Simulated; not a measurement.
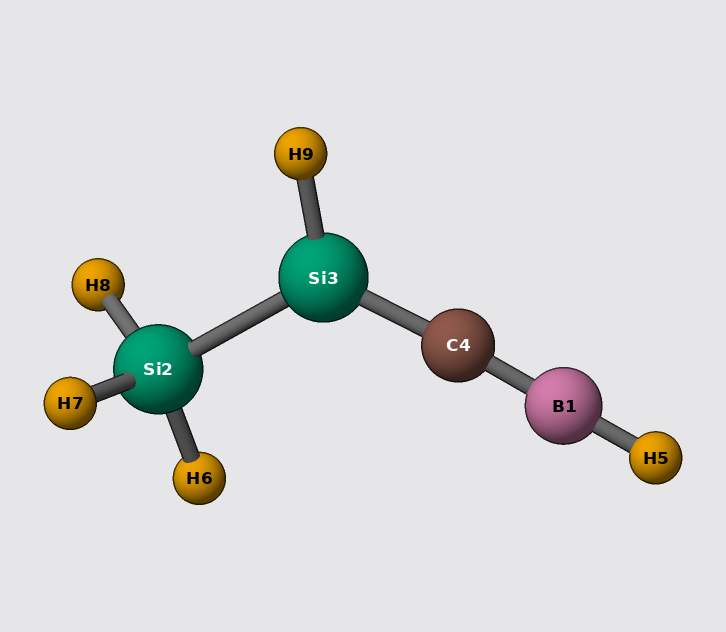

The questions are on Mulliken charges. The geometry was computed by an optimisation with PBE-D4/def2-SVP. No frequency run is at hand to confirm it as a minimum. Method: RKS PBE-D4/def2-SVP.

Give the Mulliken charges atom by atom.

| atom | value (e) |
| --- | --- |
| B1 | −0.27 |
| Si2 | 0.12 |
| Si3 | 0.16 |
| C4 | 0.02 |
| H5 | 0.06 |
| H6 | −0.01 |
| H7 | −0.02 |
| H8 | −0.03 |
| H9 | −0.02 |

Mulliken values depend strongly on the basis set and can even reverse the polarity of a bond.

The run behind this (9 atoms in its input) took 34 s on 2 threads of Arm Neoverse V2. The host was shared, and the program was a development build.
